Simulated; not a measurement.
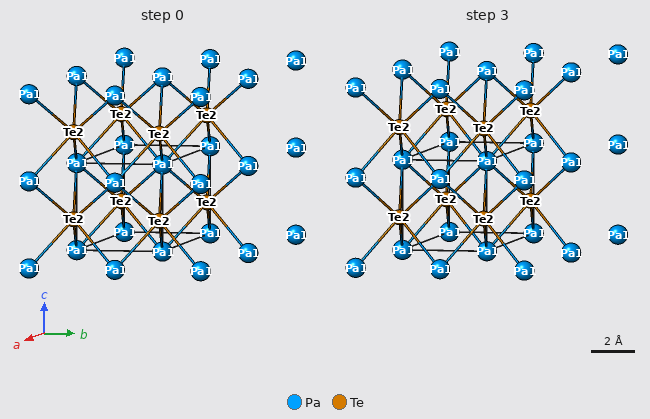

The structure of a crystal of PaTe (built on the WC type) (coarse preliminary run) before (left) and after (right) a relaxation, at one scale.

Style: ball-and-stick. Shown: the cell of the calculation, repeated 2 × 2 × 2 with one cell outlined, from a free direction.

Case: volume 31.111 Å^3/atom.

Method: DFT PBE, scalar-relativistic, plane waves, PAW. (plane-wave cutoff 420 eV; k-point mesh 6 × 6 × 6; occupations gaussian; smearing width 0.05 eV; collinear spin; cell relaxed at fixed volume; force threshold 0.04 eV/Å; at most 40 steps)

Describe what moved and what it gained.

No atom moves by more than 0.005 Å relative to the cell. The drawn cell changes at constant volume: a = b 4.093 → 4.023 Å (−1.7 %), c 4.289 → 4.439 Å (+3.5 %). Among the contacts that change: Pa1–Te2 3.191 → 3.213 Å. Among the angles between lasting bonds that change: Te2–Pa1–Te2 84.5° → 87.4°, Pa1–Te2–Pa1 84.5° → 87.4°, Te2–Pa1–Te2 79.8° → 77.5°. The space group stays P-6m2 (No. 187). Over 2 accepted moves (3 points after the start) the energy falls by 5.1 meV per atom. All forces vanish by symmetry, so only the cell relaxes. The pressure goes from −4.59 to −5.36 GPa. At 1 point the geometry stayed and the basis and grid were re-selected for the new cell (energy shift of less than 0.05 meV per atom at most each time). The run took of the order of 60 core-seconds on a shared host.
